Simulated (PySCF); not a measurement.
**Single-point calculation, with input and output: CCeO₃ (charge +2)**

System: CCeO₃, charge +2.
Method: RKS PBE0, Ce lcecp-2-SVP with ECP46, O def2-SVP, C def2-SVP; non-relativistic Hamiltonian with a scalar-relativistic core potential; density fitting (PySCF 2.14.0).

It belongs to a series of runs on one base structure; here: conv = 1e-05.

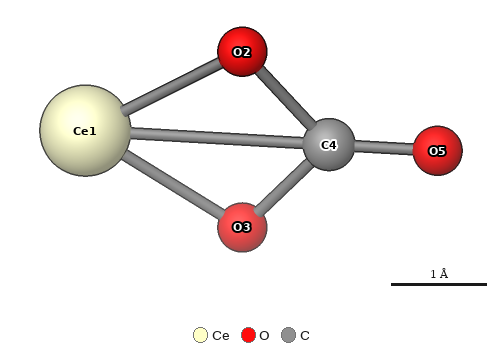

**Figure 1.** The structure (ball-and-stick view, seen at a tilt; atoms are numbered from 1 in the order of the input). Sticks mark near contacts.

### Input file
```python
mol = gto.M(atom='''
Ce     0.00000     0.00000    -0.52985
O      1.08425    -0.00000     1.13261
O     -1.08425     0.00000     1.13261
C      0.00000     0.00000     2.05082
O     -0.00000     0.00000     3.20032''',
    basis={'Ce': 'lcecp-2-SVP', 'O': 'def2-SVP', 'C': 'def2-SVP'},
    ecp={'Ce': 'lcecp-2-SVP'},
    charge=2, spin=0)
mf = dft.RKS(mol, xc='PBE0')
mf.grids.atom_grid = (50, 194)  # f atoms: at least (60, 302), unpruned
mf = mf.density_fit()  # Ce AutoAux, O def2-universal-JKFIT, C def2-universal-JKFIT
mf.conv_tol = 1e-05; mf.max_cycle = 55
mf.kernel(dm0)
```

The script is an equivalent of the set-up of the self-consistent field. The run itself was carried out by a driver, which started from the orbitals of the step before it where there was one and computed the further properties.

Command:
```bash
OMP_NUM_THREADS=2 python <driver script>
```

### Log
```
init E= -301.784888359103
  HOMO = -0.739396630817584  LUMO = -0.579645975861719  gap/eV = 4.34704
cycle= 1 E= -300.804404202962  delta_E= 0.98  |g|= 1.26  |ddm|= 2.92
  HOMO = -0.62812626634721  LUMO = -0.554183962772884  gap/eV = 2.01207
cycle= 2 E= -293.783928745779  delta_E= 7.02  |g|= 5.11  |ddm|= 4.61
  HOMO = -0.757726810454385  LUMO = -0.509345262146143  gap/eV = 6.75881
cycle= 3 E= -301.020343925269  delta_E= -7.24  |g|= 0.693  |ddm|= 4.23
  HOMO = -0.692400520792134  LUMO = -0.573578201544346  gap/eV = 3.23332
cycle= 4 E= -301.12836166873  delta_E= -0.108  |g|= 0.253  |ddm|= 0.833
  HOMO = -0.69658812028981  LUMO = -0.573143716157828  gap/eV = 3.35909
cycle= 5 E= -301.137217597455  delta_E= -0.00886  |g|= 0.16  |ddm|= 0.23
  HOMO = -0.716768792671491  LUMO = -0.565932357285321  gap/eV = 4.10447
cycle= 6 E= -301.142257259951  delta_E= -0.00504  |g|= 0.0328  |ddm|= 0.119
  HOMO = -0.717086641053285  LUMO = -0.561845746856074  gap/eV = 4.22432
cycle= 7 E= -301.14254388757  delta_E= -0.000287  |g|= 0.00577  |ddm|= 0.0293
  HOMO = -0.717526955390589  LUMO = -0.561914672661139  gap/eV = 4.23443
cycle= 8 E= -301.142551568968  delta_E= -7.68e-06  |g|= 0.000533  |ddm|= 0.00442
  HOMO = -0.717584335449452  LUMO = -0.561939861641025  gap/eV = 4.23530
```

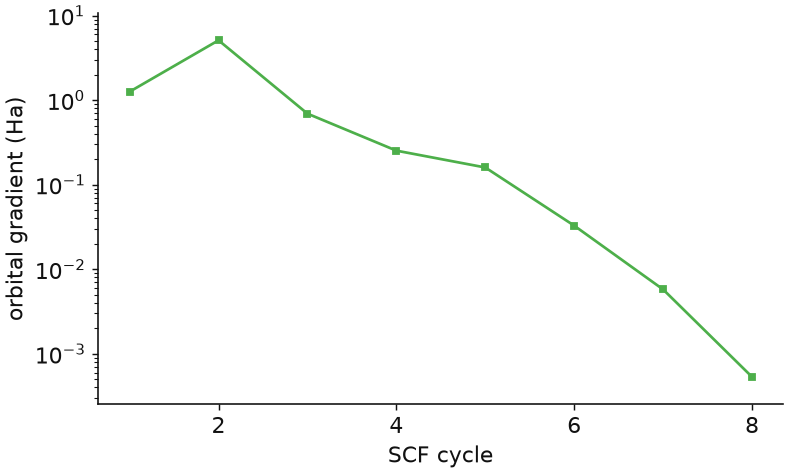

**Figure 2.** Convergence of the self-consistent field: orbital gradient against the SCF cycle. The residual comes down, with one marked jump up, by a factor of about 4, at step 2.

```
Extra cycle  E= -301.14255138281  delta_E= 1.86e-07  |g|= 0.00107  |ddm|= 0.00138
converged SCF energy = -301.14255138281
```

### Results in brief

- outcome: converged
- total energy: −301.142551 hartree
- HOMO: −19.53 eV
- LUMO: −15.29 eV
- largest force (length of the vector): 0.005 eV/Å
- hardware: 2 threads of Arm Neoverse V1, 24 GiB of memory available, shared host
- wall time: 3 s (CPU time 6.1 s)
- peak memory: 2.3 GiB

### Remarks

Settings noted for this run: conv = 1e-05. These settings are looser than, or depart from, a standard set-up, so the numbers are not reference values for this system.
